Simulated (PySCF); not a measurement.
**SrP (quartet): spin, charge, geometry and surroundings**

One physical setting of the base script is moved in each run, with the edits that it forces.

The runs use PySCF 2.14.0; method and basis as typed in the scripts.

4 further runs of the same task are left out: 1 for a known fault of the program, 3 that didn't finish.

**1. The system as given**

SrP (quartet): 2 atoms, charge 0, spin multiplicity 4.

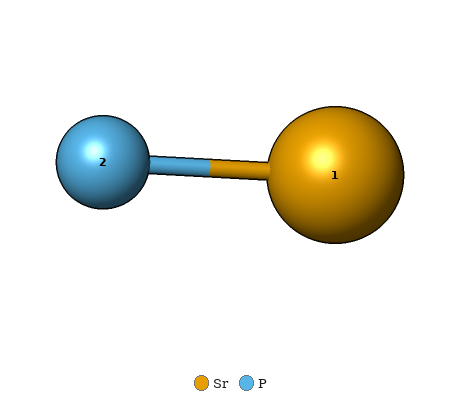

As it starts; strontium amber, phosphorus blue; atoms are numbered from 1 in the order of the file.

**2. Base script**

input.py reads:

```python
from pyscf import gto, scf, mp

mol = gto.M(
    atom='Sr 0 0 0; P 0 0 2.498',
    basis='sbkjc',
    ecp={'Sr': 'sbkjc', 'P': 'sbkjc'},
    charge=0,
    spin=3,
    verbose=3,
)
mf = scf.UHF(mol)
mf.kernel()
mp.MP2(mf).kernel()
mf.dip_moment()
print('orbital energies (hartree):', [e[max(0, n-3):n+3].round(4) for e, n in zip(mf.mo_energy, mol.nelec)])
```

On the command line:

```sh
$ python input.py
```

Its log is not repeated here.

It gives: E(SCF) = -6.823094 Eh, E(MP2) − E(SCF) = -0.01831 Eh, ⟨S²⟩ = 3.761, μ = 4.66 D (of the SCF density).

The bond length is a typed value, not an optimised one. The quartet is typed in the script; nothing here shows that it is the ground state.

**3. Bond 1.998 Å**

Run 1 changes bond length: 2.498 Å → 1.998 Å.

Edit input.py of step 2 so:

```diff
@@ -3,3 +3,3 @@
 mol = gto.M(
-    atom='Sr 0 0 0; P 0 0 2.498',
+    atom='Sr 0 0 0; P 0 0 1.998',
     basis='sbkjc',
```

On the command line:

```sh
$ python input.py
```

The program printed:

```text
converged SCF energy = -6.57196498120449  <S^2> = 3.7769899  2S+1 = 4.0134723
E(UMP2) = -6.5907230280545  E_corr = -0.0187580468500104
E(SCS-UMP2) = -6.59173688779937  E_corr = -0.0197719065948794
Dipole moment(X, Y, Z, Debye):  0.00000, -0.00000, -2.01035
orbital energies (hartree): [array([-0.4137, -0.3363, -0.1831,  0.0086,  0.0086,  0.0305]), array([-0.6079, -0.2044, -0.0045, -0.0045,  0.0022])]
```

It took 0.64 s on 1 thread, shared host.

Result: E(SCF) = -6.571965 Eh (+6.8336 eV from the base), E(MP2) − E(SCF) = -0.01876 Eh, ⟨S²⟩ = 3.777, μ = 2.01 D (of the SCF density).

**4. Bond 3.123 Å**

Run 2 changes bond length: 2.498 Å → 3.123 Å.

Edit input.py of step 2 so:

```diff
@@ -3,3 +3,3 @@
 mol = gto.M(
-    atom='Sr 0 0 0; P 0 0 2.498',
+    atom='Sr 0 0 0; P 0 0 3.123',
     basis='sbkjc',
```

On the command line:

```sh
$ python input.py
```

The program printed:

```text
converged SCF energy = -6.88160454300466  <S^2> = 3.7918234  2S+1 = 4.0208573
E(UMP2) = -6.90091644965256  E_corr = -0.0193119066478931
E(SCS-UMP2) = -6.9016235560077  E_corr = -0.0200190130030348
Dipole moment(X, Y, Z, Debye):  0.00000, -0.00000, -4.99915
orbital energies (hartree): [array([-0.3374, -0.3309, -0.2012,  0.0039,  0.0039,  0.0301]), array([-0.5569, -0.2132, -0.0091,  0.0117,  0.0117])]
```

It took 0.65 s on 1 thread, shared host.

This run: E(SCF) = -6.881605 Eh (-1.5922 eV from the base), E(MP2) − E(SCF) = -0.01931 Eh, ⟨S²⟩ = 3.792, μ = 5.00 D (of the SCF density).

**5. Octet**

Run 3 changes spin (2S): 3 → 7.

Edit input.py of step 2 so:

```diff
@@ -7,3 +7,3 @@
     charge=0,
-    spin=3,
+    spin=7,
     verbose=3,
```

On the command line:

```sh
$ python input.py
```

The program printed:

```text
[lines on the frontier levels of each cycle are left out]
converged SCF energy = -6.27302395185782  <S^2> = 15.75  2S+1 = 8
E(UMP2) = -6.2746404444227  E_corr = -0.00161649256487589
E(SCS-UMP2) = -6.27356278271278  E_corr = -0.000538830854958628
Dipole moment(X, Y, Z, Debye):  0.00000,  0.00000,  9.89233
orbital energies (hartree): [array([-0.2672, -0.1436, -0.1436, -0.0113,  0.0897,  0.1421]), array([-0.419 , -0.1339, -0.1301])]
```

Wall time 0.61 s (1 thread, shared host).

This run: E(SCF) = -6.273024 Eh (+14.9682 eV from the base), E(MP2) − E(SCF) = -0.00162 Eh, ⟨S²⟩ = 15.750, μ = 9.89 D (reversed against the base) (of the SCF density).

This is not the lowest spin state: the same input with spin=3 ends 14.97 eV lower.

**6. Electric field 0.2 a.u.**

Run 4 changes electric field: none → 0.2 a.u.

Edit input.py of step 2 so:

```diff
@@ -11,2 +11,7 @@
 mf = scf.UHF(mol)
+field = 0.2  # electric field along z, atomic units
+h = mf.get_hcore() + field*mol.intor('int1e_r')[2]
+mf.get_hcore = lambda *args: h
+e_nuc = mol.energy_nuc() - field*mol.atom_charges() @ mol.atom_coords()[:, 2]
+mf.energy_nuc = lambda *args: e_nuc
 mf.kernel()
```

On the command line:

```sh
$ python input.py
```

The program printed:

```text
[lines on the frontier levels of each cycle are left out]
converged SCF energy = -9.92194832328432  <S^2> = 3.7501771  2S+1 = 4.0000885
E(UMP2) = -9.93939775843379  E_corr = -0.0174494351494653
E(SCS-UMP2) = -9.94225819263354  E_corr = -0.020309869349219
Dipole moment(X, Y, Z, Debye): -0.00000,  0.00000, 73.28718
orbital energies (hartree): [array([-0.4529, -0.2496, -0.2496,  0.0125,  0.0125,  0.0744]), array([-0.8547, -0.7802, -0.2142, -0.0862, -0.0862])]
```

Run time: 0.63 s. Hardware: 1 thread, shared host.

The electric field (0.2 a.u.) was meant as a poor choice, so the numbers below may not describe SrP (quartet) as the base run means it. Result: E(SCF) = -9.921948 Eh, E(MP2) − E(SCF) = -0.01745 Eh, ⟨S²⟩ = 3.750, μ = 73.29 D (reversed against the base) (of the SCF density).

**7. Side by side**

| run | E(SCF) (hartree) | from base (eV) | SCF dipole (D) | after the SCF |
| --- | --- | --- | --- | --- |
| base | -6.823094 | 0 | 4.66 | MP2 correlation -0.498 eV |
| bond 1.998 Å | -6.571965 | +6.8336 | 2.01 | MP2 correlation -0.510 eV |
| bond 3.123 Å | -6.881605 | -1.5922 | 5.00 | MP2 correlation -0.526 eV |
| octet | -6.273024 | +14.9682 | 9.89 | MP2 correlation -0.044 eV |
| electric field 0.2 a.u. (poor choice) | -9.921948 | not comparable | 73.29 | MP2 correlation -0.475 eV |

**Reading.** Of the runs whose energies can be compared, “octet” moves the SCF energy most (+14.968 eV). The octet solution found lies 14.97 eV above the base quartet at this geometry and level. Rows marked «poor choice» come from settings spoiled on purpose.
